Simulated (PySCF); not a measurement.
## Spin–spin coupling calculation, with input and output: C₄H₅F₃O

System: C₄H₅F₃O, SMILES CC(=O)CC(F)(F)F.
Method: B3LYP/pcSseg-1 H:pcJ-1 F:pcJ-1 indirect spin-spin coupling, non-relativistic, gas phase (PySCF 2.14.0).

The geometry comes from this level: PBE0-D3(BJ)/def2-SVP.

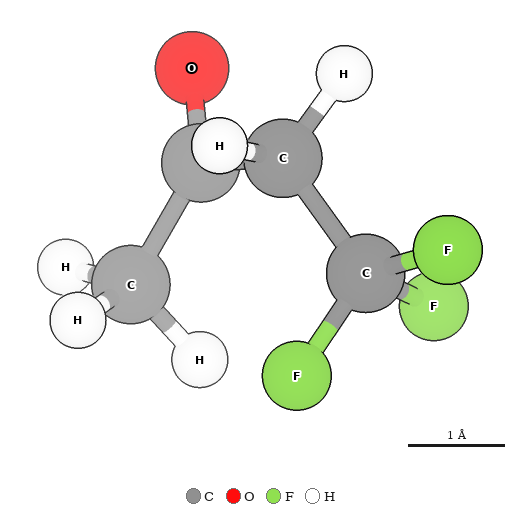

Figure 1. The input geometry (ball-and-stick view, seen at a tilt).

The input
```
{"job": {"xc": "B3LYP", "basis": {"default": "pcSseg-1", "H": "pcJ-1", "F": "pcJ-1"}, "nuclei": ["H", "F", "P", "Si", "B"], "kind": "j"}, "charge": 0, "multiplicity": 1}
C      1.561470     0.184754    -0.605809
C      0.810187    -0.718467     0.332211
O      1.259642    -1.766877     0.719921
C     -0.555167    -0.264004     0.842856
C     -1.483394     0.349183    -0.173775
F     -1.584587    -0.413395    -1.268824
F     -2.709704     0.497929     0.329387
F     -1.068191     1.558700    -0.571541
H      1.599522     1.215442    -0.222590
H      1.043364     0.226904    -1.576637
H      2.573947    -0.211281    -0.750139
H     -0.402567     0.480170     1.641494
H     -1.048911    -1.138572     1.285720
```

The first line tells a small driver script what to run in PySCF; the rest is the geometry in Å.

Launched with:
```bash
OMP_NUM_THREADS=1 python <driver script> task.json out
```

Output
```
coarse grid: 11792 points
cycle   1  E = -529.8437955704  dE =  1.241e+00  |g| = 1.227e+00  |ddm| = 2.911e+00
cycle   2  E = -529.0777720642  dE =  7.660e-01  |g| = 2.397e+00  |ddm| = 3.427e+00
cycle   3  E = -530.0851118601  dE = -1.007e+00  |g| = 3.479e-01  |ddm| = 2.876e+00
cycle   4  E = -530.1069077536  dE = -2.180e-02  |g| = 1.194e-01  |ddm| = 3.161e-01
cycle   5  E = -530.1090400512  dE = -2.132e-03  |g| = 3.174e-02  |ddm| = 8.623e-02
cycle   6  E = -530.1092383982  dE = -1.983e-04  |g| = 6.859e-03  |ddm| = 2.276e-02
cycle   7  E = -530.1092470977  dE = -8.700e-06  |g| = 1.403e-03  |ddm| = 6.106e-03
final grid: 117712 points
cycle   8  E = -530.1884167405  dE = -1.314e-04  |g| = 9.725e-03  |ddm| = 2.344e-02
cycle   9  E = -530.1883750437  dE =  4.170e-05  |g| = 1.806e-02  |ddm| = 1.803e-02
cycle  10  E = -530.1884319590  dE = -5.692e-05  |g| = 2.624e-03  |ddm| = 1.389e-02
cycle  11  E = -530.1884331632  dE = -1.204e-06  |g| = 3.780e-04  |ddm| = 2.240e-03
cycle  12  E = -530.1884331774  dE = -1.420e-08  |g| = 1.859e-04  |ddm| = 2.730e-04
cycle  13  E = -530.1884331840  dE = -6.635e-09  |g| = 2.226e-05  |ddm| = 1.222e-04
cycle  14  E = -530.1884331841  dE = -1.028e-10  |g| = 5.635e-06  |ddm| = 2.310e-05
```

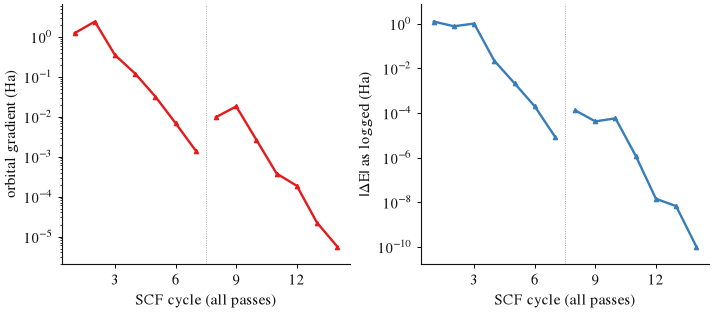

Figure 2. Convergence of the self-consistent field: orbital gradient and size of the energy change against the SCF cycle. The dotted line marks the change from a coarse to the final integration grid. The first 7 cycles use a coarse grid, the final grid takes over at cycle 8, and the field converges after 14 cycles in all.

```
converged SCF energy = -530.1884331841

Indirect spin-spin couplings (Hz)
  i      j    bonds     total        FC       PSO       DSO        SD
  5 F    6 F    2     70.844    43.378   -22.126    -0.360    49.952
  5 F    7 F    2     56.569    36.548   -29.039    -0.245    49.305
  5 F    8 H    5      0.168     0.043     0.877    -0.561    -0.191
  5 F    9 H    5      2.061     1.881    -1.381     1.583    -0.022
  5 F   10 H    5      0.200     0.219     0.722    -0.728    -0.013
  5 F   11 H    3     30.324    31.417     0.926    -2.022     0.003
  5 F   12 H    3     -0.908    -1.249     0.615    -0.065    -0.208
  6 F    7 F    2     69.365    43.320   -23.346    -0.344    49.735
  6 F    8 H    5     -0.486    -0.287     0.810    -0.976    -0.033
  6 F    9 H    5     -0.507    -0.065     0.675    -1.138     0.021
  6 F   10 H    5      0.631     0.870     1.101    -1.341     0.002
  6 F   11 H    3     -0.363    -0.176     0.162     0.005    -0.354
  6 F   12 H    3      5.258     5.754    -0.346     0.476    -0.625
  7 F    8 H    5      3.900     4.210    -1.873     1.455     0.108
  7 F    9 H    5      3.808     3.784    -1.334     1.389    -0.030
  7 F   10 H    5      5.155     5.238     0.708    -0.860     0.069
  7 F   11 H    3      4.951     4.969     0.060     0.461    -0.539
  7 F   12 H    3     29.412    30.525     0.935    -1.988    -0.059
  8 H    9 H    2    -21.251   -21.288     1.853    -1.815         -
  8 H   10 H    2    -11.635   -11.512     2.335    -2.459         -
  8 H   11 H    4      0.311     0.178    -0.947     1.080         -
  8 H   12 H    4      0.557     0.791     1.302    -1.536         -
  9 H   10 H    2    -15.115   -15.034     2.174    -2.254         -
  9 H   11 H    4     -0.721    -0.538     0.886    -1.069         -
  9 H   12 H    4     -0.524    -0.298     1.089    -1.315         -
 10 H   11 H    4     -0.547    -0.353     1.047    -1.240         -
 10 H   12 H    4      1.722     1.989     1.408    -1.675         -
 11 H   12 H    2    -17.973   -18.071     1.512    -1.414         -
```

Summary

- outcome: converged
- total energy: −530.188433 hartree
- HOMO: −7.55 eV
- LUMO: −1.18 eV
- dipole moment: 1.75 D
- hardware: 1 CPU thread, shared host
- wall time: 35 s
- peak memory: 1 GiB

Hardware used: one thread of Arm Neoverse V1. The machine was shared with other jobs.
